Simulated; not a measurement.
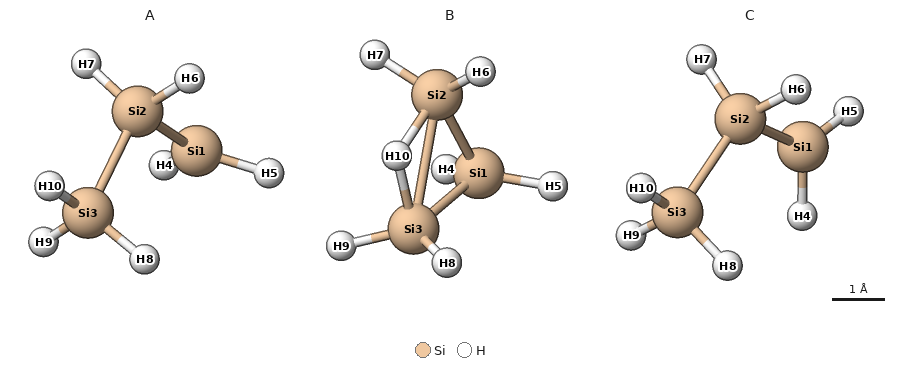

3 geometries from one relaxation of Si3H7 (charge +1), in shuffled order. Style: ball-and-stick. Shown from a free direction.

These are results of RKS PBE0-D4/def2-TZVP, not measurements. (force threshold 0.005 eV/Å; at most 200 steps)

**Put them in the order of the run, from the start to the converged end.**

C, A, B. They are steps 0, 25, 46, at +0.887 eV, +0.639 eV relative to the last. The energy falls by 0.887 eV in 41 accepted moves (46 points after the start). Largest force component: 0.56 eV/Å at the start, 0.0013 eV/Å at the end. The line search rejected the trial steps at points 12, 16, 27, 42, 44 of the run. The atom that moves furthest after the best rigid fit is H5 (2.07 Å). Largest moves by element: H 2.07 Å, Si 1.14 Å. Near-neighbour distances that change, for instance: Si1–Si3 3.978 → 2.325 Å, Si2–H10 3.154 → 1.677 Å, Si2–Si3 2.383 → 2.661 Å, Si3–H10 1.458 → 1.677 Å. Bond angles that change, for instance: Si2–Si3–H10 108.0° → 37.5°, Si1–Si2–Si3 113.7° → 55.1°, Si2–Si1–H5 137.0° → 114.3°. Cost: 120 s on 2 threads of Intel Xeon Platinum 8488C (shared host).
